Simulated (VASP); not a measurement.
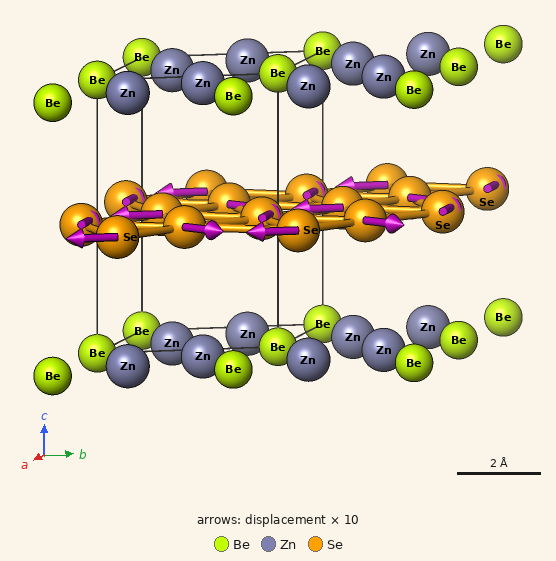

A relaxation of a crystal of BeZn₂Se₃ (a generated structure, set up in P-62m). The starting structure is drawn; purple arrows show the displacements (the part carried along by the change of the cell is left out), 10 times their true length.

The picture is a ball-and-stick view of the cell of the calculation, repeated 2 × 2 × 1 with one cell outlined, seen slightly off an axis.

The run lets cell and atoms move.

The calculation used Kohn-Sham DFT of a periodic cell, PBE, VASP PAW PBE potentials, recommended (VASP 6.6.1).

The input:
```
PREC = Normal
ENCUT = 520
EDIFF = 1E-4
ISMEAR = 0
SIGMA = 0.15
LREAL = False
LASPH = True
NELM = 60
ALGO = Fast
ISIF = 3
LWAVE = False
LCHARG = False
GGA = PE
IBRION = 2
NSW = 24
EDIFFG = -0.08
```

Command:
```bash
cat potpaw_PBE.64/Be/POTCAR potpaw_PBE.64/Zn/POTCAR potpaw_PBE.64/Se/POTCAR > POTCAR
mpirun -np 1 vasp_std > vasp.out
```

Q: What happened in the run?

A: Over 5 geometry steps the energy falls by 0.461 eV per cell of the calculation. Largest force component: 1.4 eV/Å at the start, 0.049 eV/Å at the end. Pressure: 5.05 GPa at the start and −0.10 GPa at the end. The largest moves relative to the cell, 0.13 Å, are those of Se atoms. Zn and Be stay in place. The volume changes by +1.0 %, with a = b 4.583 → 4.715 Å (+2.9 %), c 6.705 → 6.399 Å (−4.6 %). Near-neighbour distances that change, for instance: Se–Se 2.552 → 2.735 Å, Se–Se 2.845 → 2.697 Å. Among the angles between lasting bonds that change: Se–Se–Se 67.7° → 59.1°, Se–Se–Se 127.7° → 119.1°, Se–Se–Se 172.3° → 179.1°. The space group stays P-62m (No. 189). It ran on 1 thread of Intel(R) Xeon(R) Platinum 8488C (Sapphire Rapids), with other jobs on the host.

Limits of the set-up: without a dispersion correction the spacing of layers or molecules that only dispersion holds together is unreliable.

Run time: the PBE cell relaxation behind this (6 atoms in its input) took 86 s on one MPI rank of Intel Xeon Platinum 8488C (Sapphire Rapids). The machine was shared with other jobs, which can slow a run.
